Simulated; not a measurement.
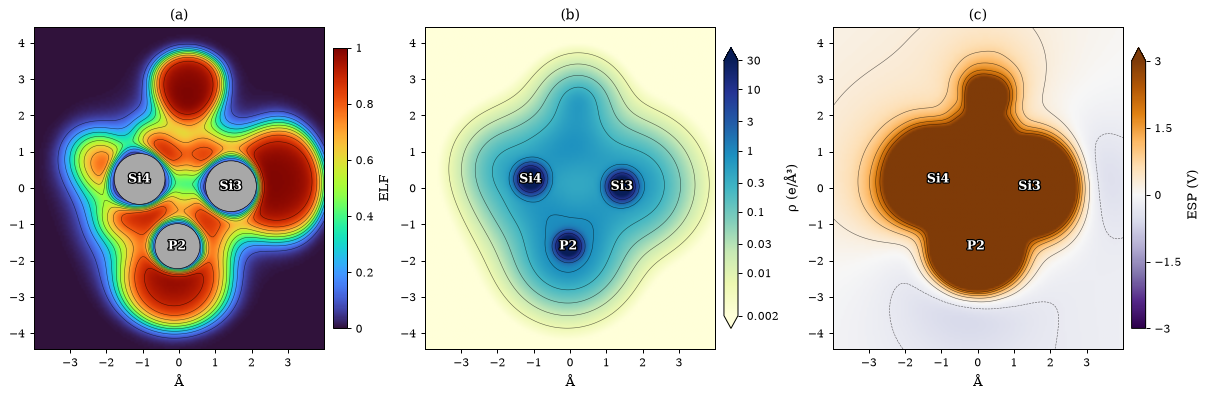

*CH3PSi2. (a) electron localisation function; (b) electron density; (c) electrostatic potential on the plane of atoms Si3, P2 and Si4. Grey discs cover the atomic cores in the ELF map.*

Geometry: PBE0-D3(BJ)/def2-SVP.

Level of theory: isolated molecule in a Gaussian basis; Kohn-Sham density functional theory, functional PBE0.

```xyz
7

C     0.2471   -1.7835    0.1804
P     2.4567   -0.3925    1.8366
Si    2.2210   -2.0484    0.3852
Si    0.6697   -0.0847    0.7271
H    -0.2231   -1.9949   -0.7910
H    -0.1990   -2.3969    0.9767
H     0.3759    1.0770   -0.1754
```

Q: What do the fields say about this system?

A: The section cuts through P and Si sites. Si–P (2.13 Å): ρ is about 0.78 e/Å³ halfway; the ELF peaks at about 0.85 between the atoms: localised, covalent bonding. Si–P (2.21 Å): ρ is about 0.7 e/Å³ halfway; the ELF peaks at about 0.85 between the atoms; a covalent bond. The ELF also peaks beside P2 and Si3, away from the bonds: lone-pair regions. Outside the dense part of the molecule the potential is most negative (−0.6 V) near P2.

The run behind this (7 atoms in its input) took 6.3 s of wall time on 2 threads of Intel Xeon Platinum 8259CL (Skylake/Cascade Lake). Launch command: `dft run input.yaml --threads 2 --pin off --max-ram 4350MiB --events-out events.jsonl --progress --plain --runs-dir runs`. The host was shared with other jobs. The program was a development build.
